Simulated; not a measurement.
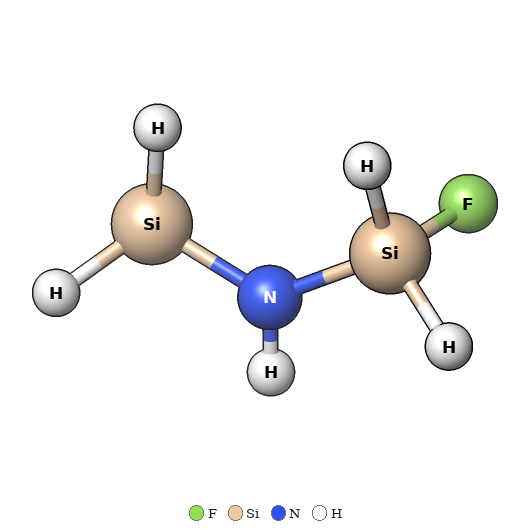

The structure as it stands in the input.

Input:

```yaml
crystal:
  periodic: [false, false, false]
  atoms:
    - {symbol: F, position_ang: [-1.778175, 1.208947, -1.181829]}
    - {symbol: Si, position_ang: [-0.287961, 1.123636, -0.604871]}
    - {symbol: N, position_ang: [0.241520, -0.491370, -0.402955]}
    - {symbol: Si, position_ang: [0.023590, -1.533607, 0.967896]}
    - {symbol: H, position_ang: [0.576316, 1.799105, -1.598775]}
    - {symbol: H, position_ang: [-0.302819, 1.779799, 0.718849]}
    - {symbol: H, position_ang: [0.600375, -0.942220, -1.234483]}
    - {symbol: H, position_ang: [-0.246273, -0.649994, 2.136234]}
    - {symbol: H, position_ang: [1.261827, -2.340697, 1.182736]}
basis:
  gaussian: {orbitals: "6-31G*"}
magnetization: {spin_polarized: true, initial_magnetization: 1}
hamiltonian: {xc: {name: revPBE}}
md: {timestep: 1 fs, n_steps: 20, ensemble: nve, temperature: 1000, initial_velocities: maxwell_boltzmann, seed: 215}
```

Command:

```sh
dft run in.yaml --threads 4 --pin off --events-out ev --progress --plain --max-ram 10444MiB
```

Result (its end):

```
mean field -20038.44813639 eV, -736.3993864642 hartree, gradient 2.5e-5 eV, S^2 0.751628; 1 other end points of the search recorded, 0 dependent functions left out
the calculation of the forces begins
reference -20038.44818880 eV, -736.3993883904 hartree; 25, 24 occupied and 53, 54 virtual orbitals, 940 factors
md step    20: t =    20.00 fs  T =   542.8 K  F+E_penalty+E_count = -20038.44813639 eV  E_kin = 0.491116 eV  conserved = -20037.95702006 eV  (30 SCF iters)
Total energy: -20038.44818880 eV, -736.3993883904 hartree
Atom 0 at    -1.852075     1.235611    -1.181289 Å, force     0.904651     0.026469     0.079662 eV/Å
Atom 1 at    -0.277671     1.192279    -0.656769 Å, force     0.821101    -0.261730     0.612118 eV/Å
Atom 2 at     0.330132    -0.534652    -0.397179 Å, force    -0.841481     2.379449     0.118628 eV/Å
Atom 3 at     0.027735    -1.608436     1.009731 Å, force     0.207190    -0.236834    -0.812326 eV/Å
Atom 4 at     0.669335     2.053557    -1.663349 Å, force    -1.091105    -1.177387     0.793269 eV/Å
Atom 5 at    -0.180965     1.829953     0.722780 Å, force    -0.182390    -0.123643    -0.448291 eV/Å
Atom 6 at     0.403702    -0.854816    -1.352720 Å, force     0.369796    -1.174040    -0.342352 eV/Å
Atom 7 at    -0.505205    -0.808021     2.128563 Å, force    -0.203462     0.468687     0.261666 eV/Å
Atom 8 at     1.261871    -2.303426     1.559231 Å, force     0.015701     0.099028    -0.262374 eV/Å
Dipole moment:     0.174333    -0.048646    -0.139771 e Å
```

The run converged.

Run time: the run behind this (9 atoms in its input) needed 28 s of wall time on 4 threads of Arm Neoverse V1. The host was shared with other jobs. The program was a development build.
